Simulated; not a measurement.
# How fast a defect catches an electron: V_O in Li₂O

An O vacancy (V_O) in Li₂O (Fm3̄m), in a supercell of 96 atoms. It takes up an electron and goes from charge +1 to 0, without light: the energy goes into the lattice (PBEsol curves).

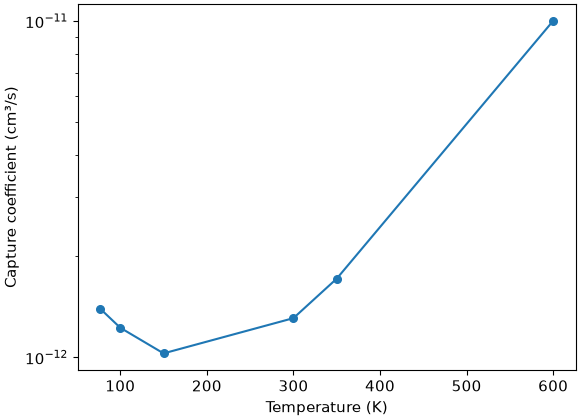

At 300 K the coefficient is 1.3 × 10⁻¹² cm³/s. With 1 × 10¹⁷ such defects per cm³ a free electron would last about 7.6 × 10⁻⁶ s if nothing else caught it; capture with light isn't counted. From 77 to 600 K it changes by a factor of 7.2, upwards, as is usual for capture by vibrations. The rate allows for one effective coordinate of the defect and for a long-range polar vibration of the host, which can carry much of it. In PBEsol each capture sets 2.50 eV free, which goes into vibrations; as the gap is too small there, the true figure may well be larger. Such rates depend exponentially on the curves, so errors of a power of ten or more are common, and a semilocal functional misplaces the level.

Values given without a source come from calculations.

Wall times in the study that this comes from, which may hold more runs than are used here, all on 4 threads of Arm Neoverse V1, shared host:

| run | level | formula | atoms | charge | k-mesh | cutoff | runs | wall time |
| --- | --- | --- | --- | --- | --- | --- | --- | --- |
| cell relaxation | PBEsol | Li2O | 3 | 0 | 10×10×10 | 420 eV | 1 | 0.62 s |
| SCF | PBEsol | Li2O; Li64O31 | 3 to 96 | 0 | 1×1×1 to 10×10×10 | 420 eV to 820 eV | 5 | 0.35 to 27 s each |
| relaxation of atoms | PBEsol | Li2O; Li64O31 | 95 to 96 | 0 | 1×1×1 | 420 eV | 3 | 3.8 to 22 s each |
| relaxation of atoms | PBEsol, spin-polarised | Li64O31 | 95 | +1 | 1×1×1 | 420 eV | 1 | 45 s |
| SCF and fields at the nuclei, from a saved state | PBEsol, spin-polarised | Li64O31 | 95 | +1 | 1×1×1 | 420 eV | 1 | 21 s |
| SCF, from a saved state | PBEsol | Li64O31 | 95 | 0 | 1×1×1 | 420 eV to 820 eV | 15 | 3.9 to 32 s each |
| SCF and bands | PBEsol | Li2O | 3 | 0 | 10×10×10 | 420 eV | 2 | 0.88 to 0.97 s each |
| SCF, from a saved state | PBEsol, spin-polarised | Li64O31 | 95 | +1 | 1×1×1 | 420 eV | 9 | 7.9 to 27 s each |
| SCF and states at listed k-points, from a saved state | PBEsol | Li2O | 3 | 0 | 10×10×10 | 420 eV | 1 | 0.42 s |
| DFPT phonons | PBEsol | Li2O | 3 | 0 | 8×8×8 | 420 eV | 1 | 3.1 s |
| capture-carriers (post-processing) | PBEsol | Li64O31 | 95 | 0 | – | – | 1 | 0.62 s |

Each time is that of one step. Some steps read the files of earlier runs, which need not all be listed here.
